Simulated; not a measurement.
Single-point calculation, with input and output: SnH2IF

The run: single-point calculation of SnH2IF, SMILES [F][SnH2][I]. Method and program: HF/def2-SVP, RHF, core potentials def2-SVP.

The geometry comes from this level: PBE0-D4/def2-TZVP.

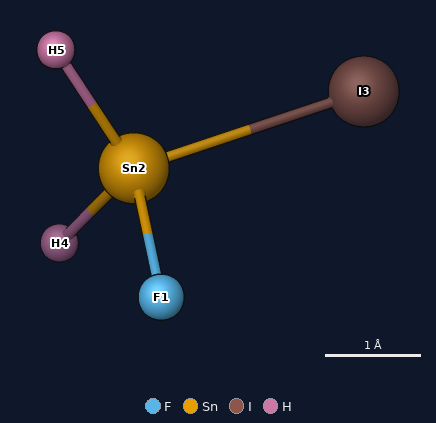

**Figure 1.** The structure (ball-and-stick view, seen at a tilt; atoms are numbered from 1 in the order of the input). Sticks mark near contacts. Bond lengths as drawn: F–Sn 1.92 Å, H–Sn 1.70 Å and I–Sn 2.66 Å.

Input
```yaml
crystal:
  periodic: [false, false, false]
  atoms:
    - {symbol: F, position_ang: [-0.963700, 0.032500, 1.587200]}
    - {symbol: Sn, position_ang: [-0.104500, 0.137500, -0.123900]}
    - {symbol: I, position_ang: [1.905600, -1.598700, -0.028800]}
    - {symbol: H, position_ang: [-1.274300, -0.369700, -1.244300]}
    - {symbol: H, position_ang: [0.486900, 1.724800, -0.231400]}
basis:
  gaussian: {orbitals: def2-SVP}
hamiltonian: {xc: hf}
accuracy: high
output: {orbitals: {seedname: orbitals}}
```

Command:
```bash
dft run in.yaml --threads 1 --pin off --max-ram 2610MiB --events-out events.jsonl --progress --plain --runs-dir runs
```

Log
```
Functional definition: HF
  name "HF"
  exchange = exact_x
  correlation = 0
1801 factors; integrals over basis functions are off by at most 4.6e-9 eV
mean field evaluation 1: about -16612.3809 eV, gradient 3.1e1 eV
mean field evaluation 2: about -16612.4841 eV, gradient 3.1e1 eV
mean field evaluation 4: about -16614.5825 eV, gradient 1.7e0 eV
mean field evaluation 8: about -16614.6076 eV, gradient 1.5e-1 eV
mean field evaluation 16: about -16614.6078 eV, gradient 4.9e-8 eV
mean field -16614.60783115 eV, -610.5755760090 hartree, gradient 4.9e-8 eV, S^2 0.000000; 0 other end points of the search recorded, 0 dependent functions left out
reference -16614.60783115 eV, -610.5755760090 hartree; 29, 29 occupied and 47, 47 virtual orbitals, 1801 factors
Total energy: -16614.60783115 eV, -610.5755760090 hartree
```

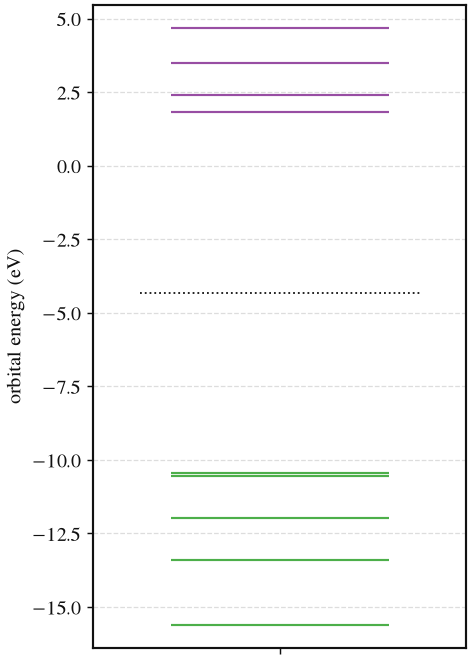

**Figure 2.** Orbital energies near the frontier; the dotted line parts filled from empty levels, and levels within 0.02 eV of each other stand side by side. Highest filled −10.45 eV, lowest empty 1.82 eV, 12.27 eV apart.

Key numbers

| quantity | value |
| --- | --- |
| outcome | converged |
| total energy | −610.575576 hartree |
| basis functions | 76 |
| SCF solution under orbital rotations | stable |
| HOMO | −10.45 eV |
| LUMO | 1.82 eV |
| hardware | 1 thread of Arm Neoverse V1, 24 GiB of memory available, shared host |
| wall time | 3.6 s |
| peak memory | 0.22 GiB |
